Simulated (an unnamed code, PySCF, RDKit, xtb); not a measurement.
# C4H5BrF2O: which of the isomers drawn lies lowest?, part 2 of 2

Which of a sample of isomers of C4H5BrF2O is the most stable in the gas at 298.15 K, and what are its properties? The sample is small against all isomers, and the most stable one of this formula need not be in it.

xtb, the unnamed code and PySCF; isolated molecules.

### Step 11. c013a at CCSD(T)/def2-SVP

Input file input.yaml:

```yaml
crystal:
  periodic: [false, false, false]
  atoms:
    - {symbol: C, position_ang: [0.235168, 1.009314, 0.459123]}
    - {symbol: C, position_ang: [-0.301672, -0.989421, 1.475976]}
    - {symbol: C, position_ang: [1.184353, -1.030940, 1.147933]}
    - {symbol: C, position_ang: [1.274359, -0.032363, 0.015205]}
    - {symbol: Br, position_ang: [0.684361, -0.822079, -1.674933]}
    - {symbol: F, position_ang: [0.856542, 1.816847, 1.378453]}
    - {symbol: F, position_ang: [2.496624, 0.489098, -0.159175]}
    - {symbol: O, position_ang: [-0.767153, 0.289988, 1.035558]}
    - {symbol: H, position_ang: [-0.159170, 1.649287, -0.343666]}
    - {symbol: H, position_ang: [-0.861322, -1.763081, 0.927157]}
    - {symbol: H, position_ang: [-0.507282, -1.101413, 2.550505]}
    - {symbol: H, position_ang: [1.789077, -0.615764, 1.969444]}
    - {symbol: H, position_ang: [1.562273, -2.026757, 0.886708]}
basis:
  gaussian: {orbitals: def2-SVP}
correlation: {method: ccsd_t, frozen_orbitals: {F: 1, O: 1, C: 1, Br: 9, H: 0}}
```

Command:

```
$ dft run input.yaml --threads 4 --pin off --max-ram 7830MiB --events-out events.jsonl --progress --plain --runs-dir runs
```

Log, cut to the lines that bear on the results:

```text
Warning: RAYON_NUM_THREADS=4 ignored (pool sized by the plan → 4); use --threads N
Functional definition: HF
  name "HF"
[...]
1533 factors; integrals over basis functions are off by at most 1.4e-3 eV
[...]
mean field -81630.70261218 eV, -2999.8729897201 hartree, gradient 1.5e-6 eV, S^2 0.000000; 0 other end points of the search recorded, 0 dependent functions left out
16 core orbitals not correlated: weight in the atoms' cores, before any rotation towards them, 1.000 or more for the frozen orbitals, at most 0.000 for the correlated occupied ones
reference -81630.70261218 eV, -2999.8729897201 hartree; 29, 29 occupied and 110, 110 virtual orbitals, 1533 factors
second order -35.89076830 eV of doubles, -0.00000000 eV of singles
cycle   1  -36.05836479 eV  change   -1.7e-1 eV  update   1.3e-1
[...]
cycle   9  -37.03568482 eV  change   -1.2e-5 eV  update   2.8e-5
perturbative correction -1.00347696 eV, -0.0368770981 hartree
Total energy: -81668.74177396 eV, -3001.2709031314 hartree
```

It took 68 s on 4 threads of Arm Neoverse V1, shared host; peak memory 1.7 GiB.

### Step 12. Putting it together

Energies in kcal/mol from c975c; G adds the thermal terms to the CCSD(T)/def2-SVP + MP2/def2-TZVPP - MP2/def2-SVP energy. The columns left of the relaxed level are at the tight-binding geometries.

```csv
label,SMILES,spin,GFN2-xTB,HF/STO-3G,r2SCAN-D4/def2-SVP,PBE0-D3(BJ)/def2-SVP,HF/def2-SVP,MP2/def2-SVP,CCSD(T)/def2-SVP + MP2/def2-TZVPP - MP2/def2-SVP,G,share at equilibrium,T1
c975c,C[C@](F)(CF)C(=O)Br,singlet,0.0,0.0,0.0,0.0,0.0,0.0,0.0,0.0,74.9 %,0.012
c481a,O=C(CCBr)C(F)F,singlet,5.8,2.0,3.8,1.4,-5.0,2.3,1.2,0.7,24.7 %,0.011
c193b,F[C@@H]1C[C@](F)(Br)CO1,singlet,-13.3,-28.0,3.1,-0.8,0.6,5.3,0.4,3.2,0.3 %,0.010
c013a,F[C@@H]1OCC[C@@]1(F)Br,singlet,-10.4,-24.2,3.0,-0.2,2.1,5.4,1.8,4.3,< 0.1 %,0.010
c432a,F[C@@H]1OCC[C@]1(F)Br,singlet,-10.4,-26.4,5.1,-0.1,1.5,5.3,2.0,4.8,< 0.1 %,0.010
```

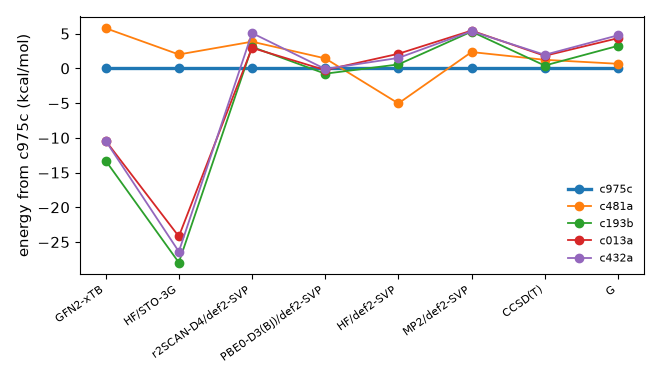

The finalists at each level, measured from c975c.

Lowest found: c975c, `C[C@](F)(CF)C(=O)Br`, a singlet. Bond lengths: C1–C2 1.510 Å, C2–C3 1.529 Å, C2–C4 1.536 Å, C4–Br5 1.949 Å, C2–F6 1.370 Å, C3–F7 1.363 Å, C4–O8 1.179 Å, C1–H9 1.098 Å, C1–H10 1.097 Å, C1–H11 1.099 Å, C3–H12 1.103 Å, C3–H13 1.102 Å. Some angles: C1–C2–C3 112.9°, C1–C2–C4 109.7°, C1–C2–F6 110.1°, C3–C2–C4 108.9°, C3–C2–F6 105.8°, C4–C2–F6 109.4°, C2–C3–F7 110.0°, C2–C4–Br5 112.9°, C2–C4–O8 125.3°, Br5–C4–O8 121.7°.

```xyz
13

C     1.2126   -0.4709    2.0305
C     0.3402   -0.5373    0.7996
C     1.1420   -0.4835   -0.5016
C    -0.6624    0.6268    0.8136
Br   -2.2502    0.2748   -0.2604
F    -0.3422   -1.7248    0.7689
F     1.8533    0.6777   -0.5633
O    -0.5079    1.6533    1.3728
H     0.5985   -0.5108    2.9402
H     1.7846    0.4655    2.0287
H     1.9070   -1.3226    2.0279
H     1.8273   -1.3476   -0.5158
H     0.4560   -0.5490   -1.3616
```

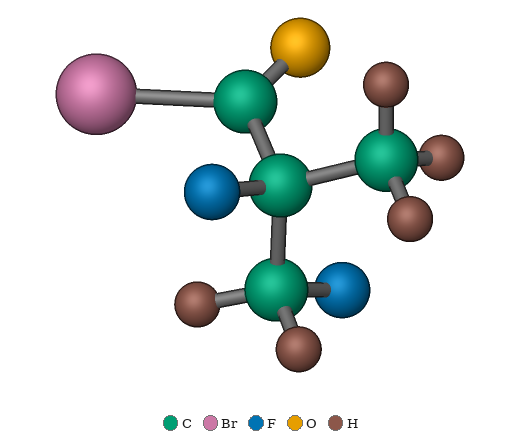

The lowest structure found, seen from a chosen angle (carbon teal, bromine pink, fluorine blue, oxygen amber, hydrogen brown).

### Step 13. Density, orbitals and dipole (PBE0/def2-SVPD)

Input file input.yaml:

```yaml
crystal:
  periodic: [false, false, false]
  atoms:
    - {symbol: C, position_ang: [1.212634, -0.470878, 2.030507]}
    - {symbol: C, position_ang: [0.340161, -0.537257, 0.799643]}
    - {symbol: C, position_ang: [1.141979, -0.483479, -0.501583]}
    - {symbol: C, position_ang: [-0.662376, 0.626816, 0.813575]}
    - {symbol: Br, position_ang: [-2.250164, 0.274808, -0.260444]}
    - {symbol: F, position_ang: [-0.342227, -1.724799, 0.768915]}
    - {symbol: F, position_ang: [1.853251, 0.677740, -0.563328]}
    - {symbol: O, position_ang: [-0.507945, 1.653269, 1.372781]}
    - {symbol: H, position_ang: [0.598504, -0.510761, 2.940190]}
    - {symbol: H, position_ang: [1.784626, 0.465468, 2.028691]}
    - {symbol: H, position_ang: [1.906980, -1.322623, 2.027932]}
    - {symbol: H, position_ang: [1.827319, -1.347577, -0.515794]}
    - {symbol: H, position_ang: [0.455967, -0.549003, -1.361626]}
basis:
  gaussian:
    orbitals: def2-SVPD
hamiltonian:
  xc: pbe0
output: {forces: true, orbitals: {seedname: orbitals}}
```

Command:

```
$ dft run input.yaml --threads 4 --pin off --max-ram 7830MiB --events-out events.jsonl --progress --plain --runs-dir runs
```

Log, cut to the lines that bear on the results:

```text
Warning: RAYON_NUM_THREADS=4 ignored (pool sized by the plan → 4); use --threads N
[... 2 set-up lines as earlier in the session ...]
[...]
2028 factors; their error is unknown
[...]
mean field -81719.70917579 eV, -3003.1439206018 hartree, gradient 1.7e-5 eV, S^2 0.000000; 0 other end points of the search recorded, 0 dependent functions left out
[...]
reference -81719.70922052 eV, -3003.1439222457 hartree; 45, 45 occupied and 185, 185 virtual orbitals, 2028 factors
[...]
Atom 8 at     0.598504    -0.510761     2.940190 Å, force     0.030048     0.017414    -0.045958 eV/Å
Atom 9 at     1.784626     0.465468     2.028691 Å, force    -0.014041    -0.036047     0.019299 eV/Å
Atom 10 at     1.906980    -1.322623     2.027932 Å, force    -0.028119     0.046566    -0.005578 eV/Å
Atom 11 at     1.827319    -1.347577    -0.515794 Å, force     0.004588     0.098757    -0.003966 eV/Å
Atom 12 at     0.455967    -0.549003    -1.361626 Å, force     0.084203     0.051742     0.025973 eV/Å
Dipole moment:     0.321465    -0.396830     0.029926 e Å
```

Wall time 8.4 s (4 threads of Arm Neoverse V1, shared host); peak memory 1 GiB.

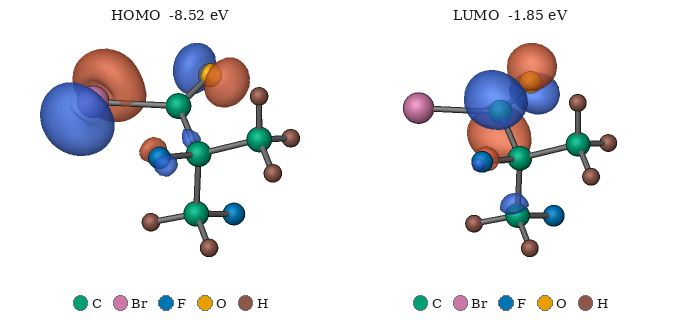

Frontier orbitals of this run, surfaces at ±0.2 Å^-3/2.

### Step 14. Electronic excitations (TD-PBE0/def2-SVPD)

An in-house driver calls PySCF's response routines at TD-PBE0/def2-SVPD; it has no typed input.

Log:

```text
coarse grid: 56192 points
cycle   1  E = -3002.9656082977  dE =  1.539e-02  |g| = 9.595e-01  |ddm| = 5.170e+00
cycle   2  E = -3002.3027743194  dE =  6.628e-01  |g| = 2.104e+00  |ddm| = 3.563e+00
cycle   3  E = -3003.1309419189  dE = -8.282e-01  |g| = 2.445e-01  |ddm| = 2.518e+00
cycle   4  E = -3003.1415117721  dE = -1.057e-02  |g| = 1.126e-01  |ddm| = 4.036e-01
cycle   5  E = -3003.1438307719  dE = -2.319e-03  |g| = 2.115e-02  |ddm| = 1.406e-01
cycle   6  E = -3003.1439208619  dE = -9.009e-05  |g| = 7.416e-03  |ddm| = 4.390e-02
cycle   7  E = -3003.1439346451  dE = -1.378e-05  |g| = 1.816e-03  |ddm| = 1.281e-02
cycle   8  E = -3003.1439352510  dE = -6.058e-07  |g| = 6.653e-04  |ddm| = 2.641e-03
final grid: 119184 points
cycle   9  E = -3003.1439477295  dE = -1.857e-08  |g| = 1.006e-03  |ddm| = 9.725e-03
cycle  10  E = -3003.1439473022  dE =  4.273e-07  |g| = 1.797e-03  |ddm| = 2.951e-03
cycle  11  E = -3003.1439479129  dE = -6.107e-07  |g| = 2.583e-04  |ddm| = 1.915e-03
cycle  12  E = -3003.1439479259  dE = -1.295e-08  |g| = 2.980e-05  |ddm| = 2.841e-04
cycle  13  E = -3003.1439479260  dE = -1.673e-10  |g| = 9.354e-06  |ddm| = 5.664e-05
converged SCF energy = -3003.1439479260

Static polarisability (au): isotropic 75.568, principal 62.711 70.887 93.106

Singlet excitations
state   eV       nm        f      main configurations
  1   4.6868    264.5   0.00058   H->L 0.76, H-1->L 0.17
  2   5.3685    230.9   0.00142   H-1->L 0.54, H->L 0.23, H-2->L 0.23
  3   5.7703    214.9   0.01122   H-2->L 0.63, H-1->L 0.22, H->L+1 0.10
  4   6.5221    190.1   0.01146   H->L+1 0.65, H-1->L+1 0.26
  5   6.6958    185.2   0.00238   H-2->L+1 0.68, H-1->L+1 0.29
  6   6.9389    178.7   0.03466   H-3->L 0.97
  7   7.4298    166.9   0.28685   H-4->L 0.30, H-1->L+1 0.26, H-2->L+1 0.16
  8   7.6588    161.9   0.14413   H-4->L 0.61, H-1->L+1 0.11

Triplet excitations (Tamm-Dancoff, eV): 4.1691 4.9931 5.2167
```

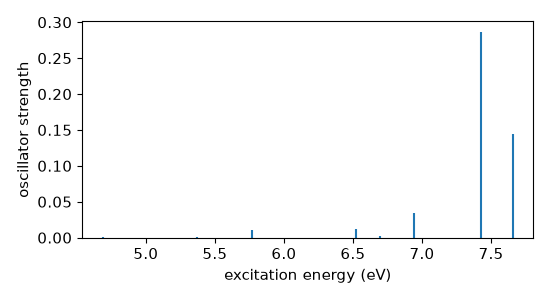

Vertical excitations as sticks.

The roots found:

```csv
excited state,energy (eV),strength
1,4.687,0.0006
2,5.369,0.0014
3,5.770,0.0112
4,6.522,0.0115
5,6.696,0.0024
6,6.939,0.0347
7,7.430,0.2868
8,7.659,0.1441
```

### Step 15. NMR shieldings (GIAO PBE0/pcSseg-1)

An in-house driver calls PySCF's response routines at GIAO PBE0/pcSseg-1; it has no typed input.

Log:

```text
coarse grid: 56192 points
cycle   1  E = -3003.2362014070  dE = -6.380e-02  |g| = 1.210e+00  |ddm| = 3.277e+00
cycle   2  E = -3002.5234220010  dE =  7.128e-01  |g| = 2.236e+00  |ddm| = 2.145e+00
cycle   3  E = -3003.4010961646  dE = -8.777e-01  |g| = 4.017e-01  |ddm| = 1.808e+00
cycle   4  E = -3003.4265785238  dE = -2.548e-02  |g| = 1.771e-01  |ddm| = 4.271e-01
cycle   5  E = -3003.4317600255  dE = -5.182e-03  |g| = 4.086e-02  |ddm| = 1.550e-01
cycle   6  E = -3003.4319937670  dE = -2.337e-04  |g| = 1.051e-02  |ddm| = 3.754e-02
cycle   7  E = -3003.4320168249  dE = -2.306e-05  |g| = 2.857e-03  |ddm| = 1.347e-02
cycle   8  E = -3003.4320184313  dE = -1.606e-06  |g| = 9.164e-04  |ddm| = 2.639e-03
final grid: 119184 points
cycle   9  E = -3003.4320414408  dE =  1.265e-07  |g| = 1.411e-03  |ddm| = 2.947e-03
cycle  10  E = -3003.4320406519  dE =  7.888e-07  |g| = 2.488e-03  |ddm| = 3.086e-03
cycle  11  E = -3003.4320418015  dE = -1.150e-06  |g| = 3.664e-04  |ddm| = 2.112e-03
cycle  12  E = -3003.4320418263  dE = -2.481e-08  |g| = 4.219e-05  |ddm| = 2.394e-04
cycle  13  E = -3003.4320418266  dE = -2.915e-10  |g| = 7.129e-06  |ddm| = 3.874e-05
converged SCF energy = -3003.4320418266

GIAO shielding tensors (ppm)
atom      isotropic    diamagn.    paramagn.     s11        s22        s33       span
  0 C      163.538     246.375     -82.836    148.346    159.057    183.211     34.865
  1 C       87.879     246.343    -158.463     64.245     87.425    111.968     47.722
  2 C       99.795     242.563    -142.768     73.513     79.369    146.504     72.991
  3 C       -8.634     251.116    -259.750   -100.157     27.388     46.866    147.023
  4 Br    1681.367    3123.012   -1441.645    740.440   1551.675   2751.986   2011.546
  5 F      351.979     474.125    -122.146    291.924    362.093    401.920    109.996
  6 F      426.073     472.687     -46.614    393.359    414.888    469.973     76.613
  7 O     -310.195     397.185    -707.381   -761.146   -397.788    228.348    989.494
  8 H       29.698      27.606       2.092     25.689     27.743     35.661      9.972
  9 H       29.217      28.385       0.832     25.648     27.526     34.479      8.831
 10 H       30.014      27.710       2.304     26.087     27.569     36.387     10.300
 11 H       27.139      28.683      -1.545     23.877     27.235     30.304      6.426
 12 H       26.495      28.161      -1.666     23.477     26.978     29.030      5.553
```

Isotropic shieldings, averaged over atoms that the bond graph makes equivalent (absolute, not shifts; non-relativistic, which misses 10 ppm and more beside bromine and heavier atoms):

```csv
atoms,shielding (ppm)
C1,163.5
C2,87.9
C3,99.8
C4,-8.6
Br5,1681.4
F6,352.0
F7,426.1
O8,-310.2
"H9, H10, H11",29.64
"H12, H13",26.82
```

### Step 16. The cation at the same geometry (PBE0/def2-SVPD)

Edit input.yaml of step 13 so:

```diff
@@ -17,6 +17,5 @@
 basis:
-  gaussian:
-    orbitals: def2-SVPD
-hamiltonian:
-  xc: pbe0
-output: {forces: true, orbitals: {seedname: orbitals}}
+  gaussian: {orbitals: def2-SVPD}
+total_charge: 1
+magnetization: {spin_polarized: true, initial_magnetization: 1}
+hamiltonian: {xc: pbe0}
```

Command:

```
$ dft run input.yaml --threads 4 --pin off --max-ram 7830MiB --events-out events.jsonl --progress --plain --runs-dir runs
```

Log, cut to the lines that bear on the results:

```text
Warning: RAYON_NUM_THREADS=4 ignored (pool sized by the plan → 4); use --threads N
[... 2 set-up lines as earlier in the session ...]
[...]
2028 factors; their error is unknown
[...]
mean field -81709.10186806 eV, -3002.7541092328 hartree, gradient 1.4e-5 eV, S^2 0.763124; 6 other end points of the search recorded, 0 dependent functions left out
reference -81709.10192227 eV, -3002.7541112251 hartree; 45, 44 occupied and 185, 186 virtual orbitals, 2028 factors
Total energy: -81709.10192227 eV, -3002.7541112251 hartree
```

Run time: 27 s. Hardware: 4 threads of Arm Neoverse V1, shared host; peak memory 1.2 GiB.

Difference from the parent: 10.61 eV.

### Step 17. The anion at the same geometry (PBE0/def2-SVPD)

Input file input.yaml:

```yaml
crystal:
  periodic: [false, false, false]
  atoms:
    - symbol: C
      position_ang: [1.212634, -0.470878, 2.030507]
    - symbol: C
      position_ang: [0.340161, -0.537257, 0.799643]
    - symbol: C
      position_ang: [1.141979, -0.483479, -0.501583]
    - symbol: C
      position_ang: [-0.662376, 0.626816, 0.813575]
    - symbol: Br
      position_ang: [-2.250164, 0.274808, -0.260444]
    - symbol: F
      position_ang: [-0.342227, -1.724799, 0.768915]
    - symbol: F
      position_ang: [1.853251, 0.677740, -0.563328]
    - symbol: O
      position_ang: [-0.507945, 1.653269, 1.372781]
    - symbol: H
      position_ang: [0.598504, -0.510761, 2.940190]
    - symbol: H
      position_ang: [1.784626, 0.465468, 2.028691]
    - symbol: H
      position_ang: [1.906980, -1.322623, 2.027932]
    - symbol: H
      position_ang: [1.827319, -1.347577, -0.515794]
    - symbol: H
      position_ang: [0.455967, -0.549003, -1.361626]
basis:
  gaussian: {orbitals: def2-SVPD}
total_charge: -1
magnetization: {spin_polarized: true, initial_magnetization: 1}
hamiltonian: {xc: {name: PBE0}}
scf: {lower_state_search: "off"}
```

Command:

```
$ dft run input.yaml --threads 4 --pin off --max-ram 7830MiB --events-out events.jsonl --progress --plain --runs-dir runs
```

Log, cut to the lines that bear on the results:

```text
Warning: RAYON_NUM_THREADS=4 ignored (pool sized by the plan → 4); use --threads N
[... 2 set-up lines as earlier in the session ...]
[...]
2028 factors; their error is unknown
[...]
mean field -81719.65904028 eV, -3003.1420781560 hartree, gradient 5.4e-6 eV, S^2 0.754324; 0 other end points of the search recorded, 0 dependent functions left out
reference -81719.65908211 eV, -3003.1420796933 hartree; 46, 45 occupied and 184, 185 virtual orbitals, 2028 factors
Total energy: -81719.65908211 eV, -3003.1420796933 hartree
Checks for a lower state left out: stability, starts, cluster_reference, orbital_swaps, neighbouring_geometries, increment
```

It took 9.3 s on 4 threads of Arm Neoverse V1, shared host; peak memory 1.1 GiB.

Parent less the species with the added electron: -0.05 eV. The extra electron isn't bound at this geometry, so the number measures the basis, not the molecule.

### Step 18. The triplet at the same geometry (PBE0/def2-SVPD)

Input file input.yaml:

```yaml
basis:
  gaussian:
    orbitals: def2-SVPD
crystal:
  periodic: [false, false, false]
  atoms:
    - {symbol: C, position_ang: [1.212634, -0.470878, 2.030507]}
    - {symbol: C, position_ang: [0.340161, -0.537257, 0.799643]}
    - {symbol: C, position_ang: [1.141979, -0.483479, -0.501583]}
    - {symbol: C, position_ang: [-0.662376, 0.626816, 0.813575]}
    - {symbol: Br, position_ang: [-2.250164, 0.274808, -0.260444]}
    - {symbol: F, position_ang: [-0.342227, -1.724799, 0.768915]}
    - {symbol: F, position_ang: [1.853251, 0.677740, -0.563328]}
    - {symbol: O, position_ang: [-0.507945, 1.653269, 1.372781]}
    - {symbol: H, position_ang: [0.598504, -0.510761, 2.940190]}
    - {symbol: H, position_ang: [1.784626, 0.465468, 2.028691]}
    - {symbol: H, position_ang: [1.906980, -1.322623, 2.027932]}
    - {symbol: H, position_ang: [1.827319, -1.347577, -0.515794]}
    - {symbol: H, position_ang: [0.455967, -0.549003, -1.361626]}
magnetization:
  spin_polarized: true
  initial_magnetization: 2
hamiltonian:
  xc: pbe0
```

Command:

```
$ dft run input.yaml --threads 4 --pin off --max-ram 7830MiB --events-out events.jsonl --progress --plain --runs-dir runs
```

Log, cut to the lines that bear on the results:

```text
Warning: RAYON_NUM_THREADS=4 ignored (pool sized by the plan → 4); use --threads N
[... 2 set-up lines as earlier in the session ...]
[...]
2028 factors; their error is unknown
[...]
mean field -81715.57468180 eV, -3002.9919807504 hartree, gradient 2.8e-5 eV, S^2 2.010857; 2 other end points of the search recorded, 0 dependent functions left out
reference -81715.57472759 eV, -3002.9919824330 hartree; 46, 44 occupied and 184, 186 virtual orbitals, 2028 factors
Total energy: -81715.57472759 eV, -3002.9919824330 hartree
```

It took 18 s on 4 threads of Arm Neoverse V1, shared host; peak memory 1.2 GiB.

It lies 4.13 eV above the singlet.

### Step 19. Outcome

The summary covers parts 1 to 2.

| quantity | value |
| --- | --- |
| lowest structure found | C[C@](F)(CF)C(=O)Br, singlet |
| next finalist | O=C(CCBr)C(F)F, singlet, 0.7 kcal/mol higher in G |
| share at equilibrium, among the finalists | 74.9 % |
| funnel | 41 starts, 38 minima at GFN2-xTB, 18 screening runs, 6 relaxed, 5 ranked |
| dipole moment (PBE0/def2-SVPD) | 2.46 D |
| HOMO energy (PBE0/def2-SVPD) | -8.52 eV |
| LUMO energy (PBE0/def2-SVPD) | -1.85 eV |
| HOMO–LUMO gap (PBE0/def2-SVPD) | 6.67 eV |
| lowest excitation (TD-PBE0/def2-SVPD) | 4.69 eV (f = 0.001) |
| strongest of the states computed, same level | 7.43 eV (f = 0.287) |
| lowest triplet excitation, same level, Tamm-Dancoff | 4.17 eV |
| vertical ionisation energy | 10.61 eV |
| vertical electron affinity | -0.05 eV (unbound: the value depends on the basis) |
| vertical triplet less singlet | +4.13 eV |

`C[C@](F)(CF)C(=O)Br` comes out lowest. Its margin of 0.7 kcal/mol is inside the likely error of CCSD(T)/def2-SVP + MP2/def2-TZVPP - MP2/def2-SVP with harmonic terms (about 1.5 kcal/mol), so the order of the first two is not settled. r2SCAN-D4/def2-SVP and MP2/def2-SVP already put its bonding pattern lowest among the structures in one piece; GFN2-xTB, HF/STO-3G and PBE0-D3(BJ)/def2-SVP favour the singlet F[C@@H]1C[C@](F)(Br)CO1; HF/def2-SVP favours the singlet O=C(CCBr)C(F)F. 18 minima inside the window were never screened. Lowest found is not proven lowest: the search is finite, and each finalist counts with one conformer. Only 14 drawn patterns were tried, so whole families of isomers are missing, and the result ranks this sample alone. The lowest isomer need not be the one that is made and kept in a bottle, which depends on barriers.
